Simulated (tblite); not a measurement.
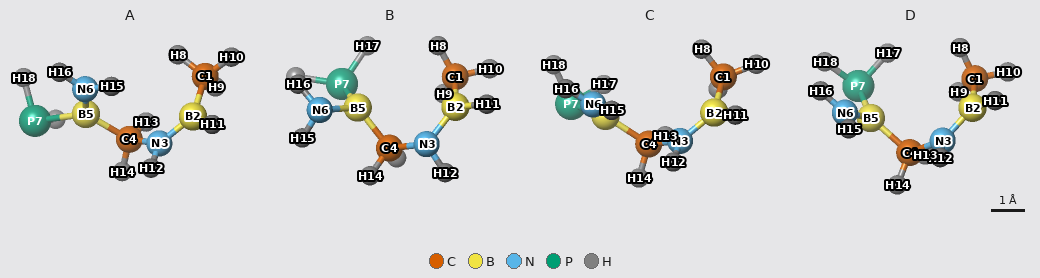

4 geometries from one relaxation of C2H11B2N2P, in shuffled order. The picture is a ball-and-stick view, seen from a free direction.

Computed with GFN2-xTB geometry optimisation, gas phase (tblite 0.8.0). 

Put them in the order of the run, from the start to the converged end.

B, D, C, A. They are steps 0, 55, 133, 185, at +2.841 eV, +0.180 eV, +0.092 eV relative to the last. The largest move after the best rigid fit is that of H17, 2.86 Å. Largest moves by element: H 2.86 Å, P 1.87 Å, N 1.05 Å, C 0.76 Å, B 0.58 Å. Among the contacts that change: B5–N6 1.533 → 1.378 Å, B2–N3 1.487 → 1.379 Å, P7–H18 1.452 → 1.386 Å, P7–H17 1.450 → 1.384 Å. Bond angles that change, for instance: H17–P7–H18 113.3° → 93.3°, B5–N6–H15 105.8° → 121.3°, B5–N6–H16 110.9° → 125.3°. Among other motions, groups turn about C1–B2 by about 30°. The energy falls by 2.841 eV in 185 geometry steps.

Time and hardware: the GFN2-xTB geometry optimisation behind this (18 atoms in its input) needed 1.3 s of wall time on one thread of Arm Neoverse V1, with a peak memory of 0.18 GiB. The host was shared, so the time is rough.
